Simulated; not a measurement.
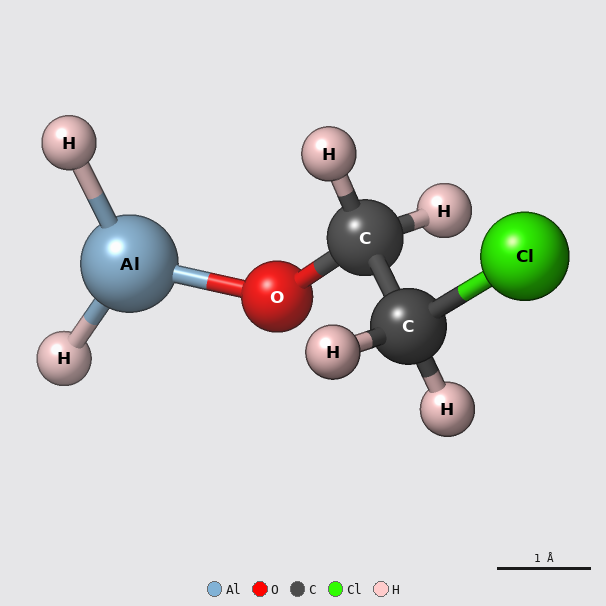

Rendered structure (ball-and-stick style).

Identify the structure.

The molecule is C2H6AlClO. As SMILES it reads `[AlH2][O]CCCl`. Among its groups: C–Cl bond. The point group is C1. Coordination: 1 Al trigonal planar; 1 O bent; 2 C tetrahedral.

The parts below concern this one geometry. Atoms keep their numbers from picture to picture. The computed structure is the end point of a PBE0-D4/def2-TZVP optimisation.

Shape

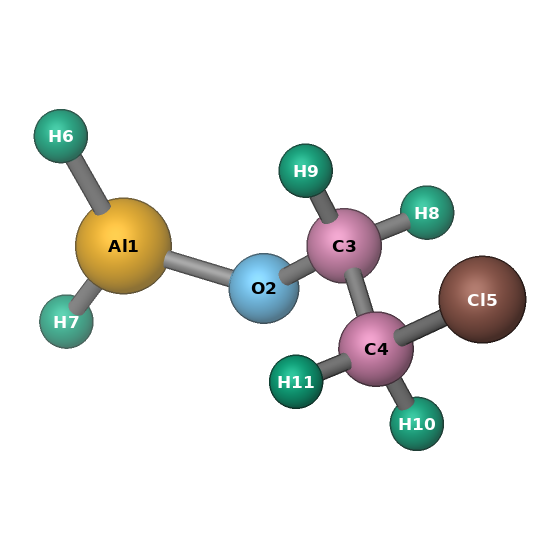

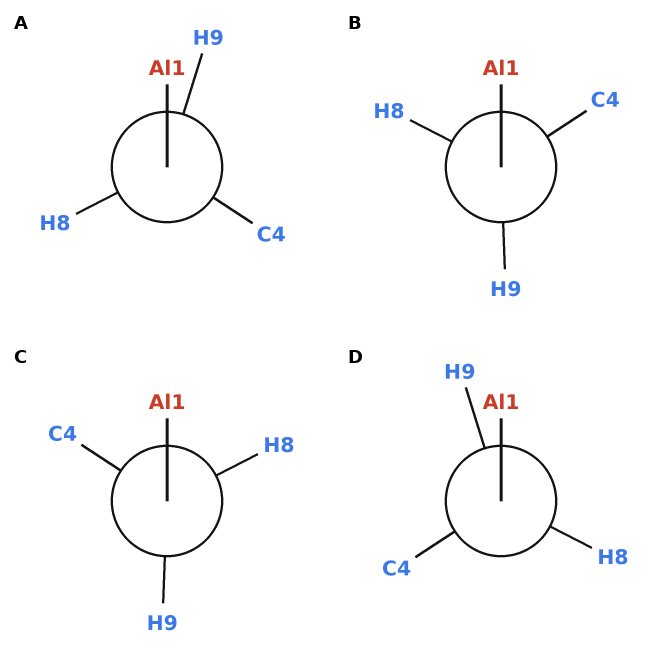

Atoms fade into the background with distance from the viewer. Bonds that would overlap in a projection are set slightly apart.

**Which Newman projection shows the view along O2–C3, with O2 in front?**

A. The torsion angle Al1–O2–C3–C4 is 123°, anticlinal.

Dipole moment

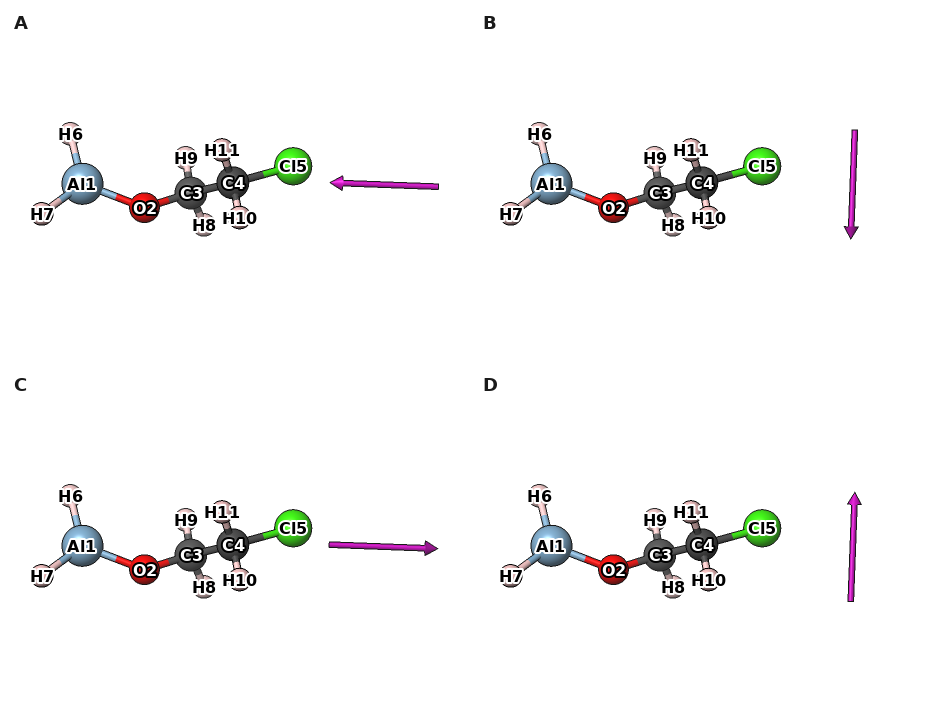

The same molecule four times, each with an arrow. Properties computed with RKS ωB97M-V/def2-TZVPP.

**Which arrow points along the dipole moment, from the negative to the positive end?**

A. The dipole moment is 1.45 D; it points from the side of Cl5 to the side of H7 (the outermost atoms at the two ends).

Vibrations

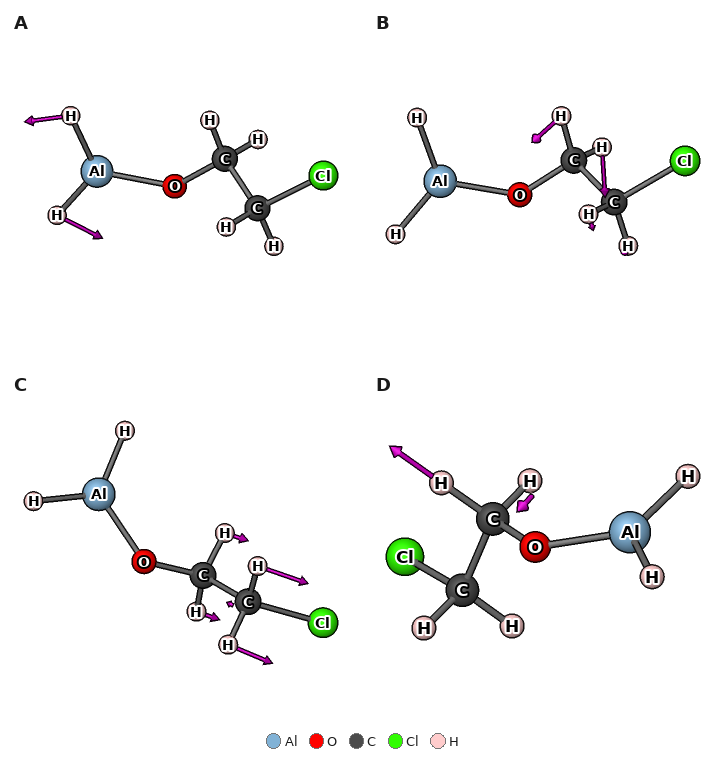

4 normal modes of one molecule or complex, as arrows. Harmonic vibrations computed with RKS PBE0-D4/def2-TZVP at a stationary point of the same level.

**Match the panels to the wavenumbers 551 cm⁻¹, 1275 cm⁻¹, 1511 cm⁻¹, 3065 cm⁻¹.**

A: 551 cm⁻¹, H–Al–O bending
B: 1511 cm⁻¹, H–C–H bending
C: 1275 cm⁻¹, angle bending
D: 3065 cm⁻¹, out-of-phase stretching of 2 C–H bonds

Electronic properties

Properties computed with RKS BLYP-D4/def2-TZVPP.

Predict the main results.

- HOMO energy (Kohn–Sham orbital): −6.77 eV
- LUMO energy (Kohn–Sham orbital): −1.88 eV
- HOMO–LUMO gap: 4.89 eV
- dispersion correction: −46.9 kJ/mol

Wall time of the runs with 11 atoms in the input: BLYP-D4/def2-TZVPP single point, 2.5 s; wB97M-V/def2-TZVPP single point, 14 s; PBE0-D4/def2-TZVP relaxation, 54 s; PBE0-D4/def2-TZVP vibrational analysis, 3.1 min. They ran on 4 threads of Arm Neoverse V1. This isn't a like-for-like benchmark. The hosts were shared, and the program was a development build.
